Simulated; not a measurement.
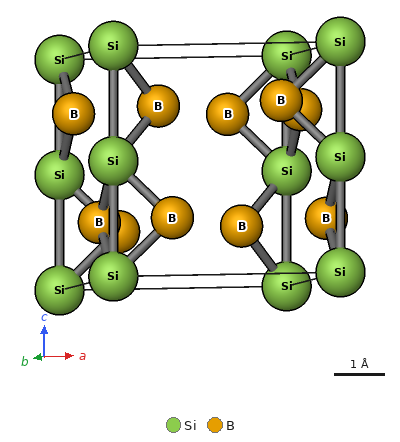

Fig. 1: The input geometry (ball-and-stick view of the cell of the calculation, seen at an oblique angle). Near neighbours in the crystal (not all of them lie inside the picture): Si has 6 B at 1.70 Å and 2 Si at 2.33 Å; B has 2 Si at 1.70 Å.

# Single-point calculation, with input and output: SiB3

The run: single-point calculation of SiB3 (P6₃/mcm, 8 atoms in the cell). Method and program: DFT PBE, scalar-relativistic, plane waves, PAW, no spin polarisation.

The structure was made by swapping elements on the sites of another compound; it need not be a known phase. It belongs to a series of runs on one base structure; here: K3N type (P6_3/mcm, No. 193). Figures and captions count atoms from 1; the log counts them from 0 in places.

## The input
```yaml
crystal:
  lattice:
    - [4.7864943257, 0.0, 0.0]
    - [-2.3932471629, 4.1452256812, 0.0]
    - [0.0, 0.0, 4.660048352]
  atoms:
    - { symbol: Si, position: [0.0, 0.0, 0.0] }
    - { symbol: Si, position: [0.0, 0.0, 0.5] }
    - { symbol: B, position: [0.26, 0.0, 0.25] }
    - { symbol: B, position: [0.26, 0.26, 0.75] }
    - { symbol: B, position: [0.0, 0.26, 0.25] }
    - { symbol: B, position: [0.74, 0.0, 0.75] }
    - { symbol: B, position: [0.74, 0.74, 0.25] }
    - { symbol: B, position: [0.0, 0.74, 0.75] }
basis:
  ecutwfc: 420
kpoints:
  mp_grid: { grid: [6, 6, 4] }
hamiltonian:
  xc: pbe
scf:
  occupations: { method: gaussian, width: 0.1 }
  lower_state_search: "off"
output:
  forces: true
  stress: true
  eigenvalues: true
```

Hardware: 1 thread of Arm Neoverse V2, 24 GiB of memory available, shared host.

Launched with:
```bash
dft run input.yaml --threads 1 --pin off --max-ram 2560MiB --backend cpu --events-out ev --progress --plain --runs-dir out
```

## Log
```
Engine: dft, aarch64-unknown-linux-gnu
Pseudopotentials: kind: paw
Pseudopotential: Si, paw, valence charge 4, recommended cutoff 420 eV (normal), Si.paw
Pseudopotential: B, paw, valence charge 3, recommended cutoff 420 eV (normal), B.paw
Functional definition: PBE
  parameter kappa = 0.804
  parameter beta = 0.06672455060314922
  exchange = pbe_x(kappa = kappa, mu = beta*pi^2/3)
  correlation = pbe_c(beta = beta)
Crystal: 8 atoms, lattice volume = 92.460 Å³
Basis set: ecut = 420 eV, 1797 PW (Γ), exchange–correlation on 64×64×64 points (8 copies of the dense FFT grid, shifted against one another)
Bands: 21, of which v1, the nominal top of the filled ones, is band 13 counted from 1 (12 counted from 0)
Symmetry: 24 space group operations
Space group: P63/mcm (ITA 193), of the structure as read, at distance tolerance 4.5e-5 Å
k-points: 21 of 144
Non-local potential: Si, projectors of the file, l = 0: 2, l = 1: 2, l = 2: 2
Non-local potential: B, projectors of the file, l = 0: 2, l = 1: 2, l = 2: 1
PAW form: soft (Blöchl's): semilocal exchange-correlation on the pseudo side does not see the compensation charge
PAW one-centre angular grid: Si, 110 points (default); XC on 64 Gauss nodes
PAW one-centre angular grid: B, 110 points (default); XC on 64 Gauss nodes
Initial density: superposition of atomic densities (neutral atoms: chi_scale 0, normalization atom), corrected by the library's trained network
Initial wavefunctions: pseudopotential atomic-orbital guess
Functional: x = pbe(κ = 0.804, μ = 0.2195149727645171), c = pbe(β = 0.06672455060314922)
SCF iter   1: F=—  HF=-2175.920479 eV  |F-HF|=—  |Δ(HF+E_count)|=         —  Δρ=9.88e-3  dr2=7.79e-2  ethr=1.77e-3  ⟨swp⟩=7.3  Hψ=2721  notcnv=0
preconditioner: auto → Kerker (q_TF=auto, 2.208 Å⁻¹)  [metal: Δε(μ)=0.083 eV  Ē_g=8.189 eV  σ=0.100 eV  W_gap=0.43  n_scr=20 (ndim 8)  ℏωp=19.7 eV  f_vac=0.000  D(μ)=1.23/eV (n_scr^D=8)]
SCF iter   2: F=—  HF=-2175.915134 eV  |F-HF|=—  |Δ(HF+E_count)|=   5.34e-3  Δρ=5.61e-3  dr2=2.68e-2  ethr=3.00e-4  ⟨swp⟩=1.0  Hψ=610  notcnv=0
SCF iter   3: F=—  HF=-2175.914462 eV  |F-HF|=—  |Δ(HF+E_count)|=   6.72e-4  Δρ=7.93e-4  dr2=5.92e-4  ethr=1.03e-4  ⟨swp⟩=2.5  Hψ=655  notcnv=0
SCF iter   4: F=—  HF=-2175.914625 eV  |F-HF|=—  |Δ(HF+E_count)|=   1.62e-4  Δρ=3.14e-4  dr2=1.62e-4  ethr=2.28e-6  ⟨swp⟩=2.0  Hψ=664  notcnv=0
SCF iter   5: F=—  HF=-2175.914625 eV  |F-HF|=—  |Δ(HF+E_count)|=   6.84e-7  Δρ=8.81e-5  dr2=1.63e-5  ethr=6.24e-7  ⟨swp⟩=2.2  Hψ=639  notcnv=0
SCF iter   6: F=—  HF=-2175.914710 eV  |F-HF|=—  |Δ(HF+E_count)|=   8.49e-5  Δρ=1.98e-5  dr2=8.63e-7  ethr=6.28e-8  ⟨swp⟩=2.8  Hψ=715  notcnv=0
SCF iter   7: F=-2175.914710 eV  HF=-2175.914710 eV  |F-HF|=3.56e-10  |Δ(HF+E_count)|=   1.46e-7  Δρ=2.45e-6  dr2=7.94e-9  ethr=3.85e-10  ⟨swp⟩=10.0  Hψ=2524  notcnv=0
SCF 1 converged in 7 iterations: F = -2175.914710 eV  dr2 = 7.94e-9
  greatest PAW one-centre occupation: 0.768 electrons in one spin orbital (limit 2), on the Si atom at site 0 (counted from 0), in its partial waves of l = 0
SCF converged after 7 iterations
Free energy (F): -2175.914710 eV
Harris-Foulkes:  -2175.914710 eV  (|F-HF|=3.56e-10)
Internal energy: -2175.908631 eV  (E = F + TS)
E sigma→0 (E₀):  -2175.911671 eV
Entropy (-TS):   -0.006079 eV (-0.760 meV/atom)
Fermi energy:    5.959426 eV
--- Per-component energies (eV) ---
  E_band       = 0.854866
  E_kinetic    = 389.650043
  E_local      = -533.172749  (includes V_loc(G=0)·N_el)
  E_nonlocal   = 157.182887
  E_hartree    = 169.958752
  E_xc         = -308.669664
  E_vxc        = -328.536059  (∫ρ·V_xc dr)
  E_paw        = -1501.029985  (= ΣΔE_a)
  E_vpaw       = -24.184898  (= ΣTr[D̂ρ^β])
  E_aug_tail   = -0.000002  (compensation charges beyond the density's cutoff)
  E_ewald      = -549.827913
  E_smearing   = -0.006079  (= −TS)
  E_closure    = -0.000000  (closes the sum)
  Σ components = -2175.914710   (vs F -2175.914710, Δ=0.00e0)
--- Forces (eV/Å), atoms counted from 1 ---
  atom   1  Si    -0.00000000    -0.00000000     0.00000000
  atom   2  Si    -0.00000000    -0.00000000     0.00000000
  atom   3  B      9.87289158     0.00000000     0.00000000
  atom   4  B      4.93644579     8.55017492     0.00000000
  atom   5  B     -4.93644579     8.55017492     0.00000000
  atom   6  B     -9.87289158    -0.00000000     0.00000000
  atom   7  B     -4.93644579    -8.55017492     0.00000000
  atom   8  B      4.93644579    -8.55017492     0.00000000
  max |Σ_I F_I| component: 8.88e-15 eV/Å
--- Stress (GPa, compression-positive) ---
       54.560243      -0.000000       0.000000
        0.000000      54.560243      -0.000000
        0.000000      -0.000000     114.244772
  P = ⅓ Tr σ = 74.4551 GPa (744.551 kbar)
--- Band table (eV; the first three rows and the last of 21) ---
  k-point 0: bands = ["-10.6101", "-6.4225", "-3.1427", "-2.3705", "-2.3705", "0.7767", "2.3754", "2.3754", "2.5859", "2.5859", "3.2958", "3.2958", "5.0309", "6.9966", "7.6401", "7.6401", "7.7895", "7.7895", "8.3636", "10.7435", "11.3563"]
  k-point 1: bands = ["-10.2574", "-7.6504", "-2.0643", "-2.0643", "-1.4719", "0.3781", "0.3781", "0.9677", "3.6139", "3.6139", "4.4018", "5.0396", "5.0396", "6.0088", "6.0088", "6.4318", "7.3576", "8.7367", "8.7367", "9.8482", "11.4410"]
  k-point 2: bands = ["-9.2267", "-9.2267", "-1.1460", "-1.1460", "-1.1460", "-1.1460", "0.7716", "0.7716", "4.0894", "4.0894", "4.5478", "4.5478", "4.5478", "4.5478", "7.5966", "7.5966", "7.5966", "7.5966", "8.3914", "8.3914", "11.6702"]
  k-point 20: bands = ["-9.0895", "-9.0895", "-1.9573", "-1.9573", "-1.9573", "-1.9573", "1.7537", "1.7537", "4.7767", "4.7767", "4.7767", "4.7767", "6.4950", "6.4950", "7.2043", "7.2043", "7.2043", "7.2043", "9.2933", "9.2933", "9.2933"]
```

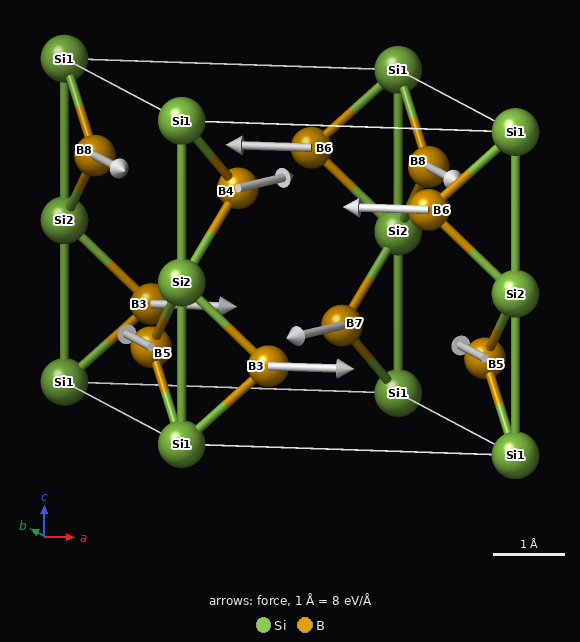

Fig. 2: Forces on the atoms as white arrows (ball-and-stick view of the cell of the calculation, seen slightly off an axis; atoms are numbered from 1 in the order of the input). The largest act on all 6 B atoms (9.87 eV/Å). The geometry is not a stationary point of this energy.

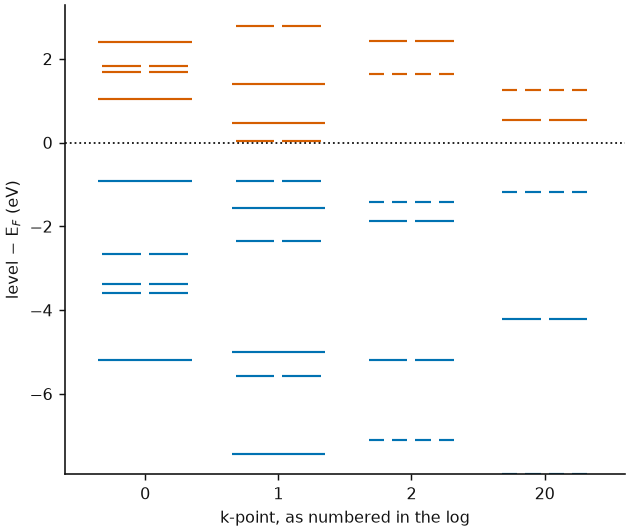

Fig. 3: Kohn–Sham levels near the Fermi level (dotted) at the few k-points that the log prints; levels within 0.02 eV of each other stand side by side. The system is metallic on the full mesh.

## Key numbers

```tsv
quantity	value
outcome	converged
space group (tolerance 0.01 Å)	P6₃/mcm (193)
electrons treated	26
free energy	−2175.9147 eV
Fermi energy	5.959 eV
gap on the k-point mesh	none (metallic)
pressure	74.46 GPa
largest force (length of the vector)	9.873 eV/Å
wall time	2.4 s
peak memory	0.32 GiB
```
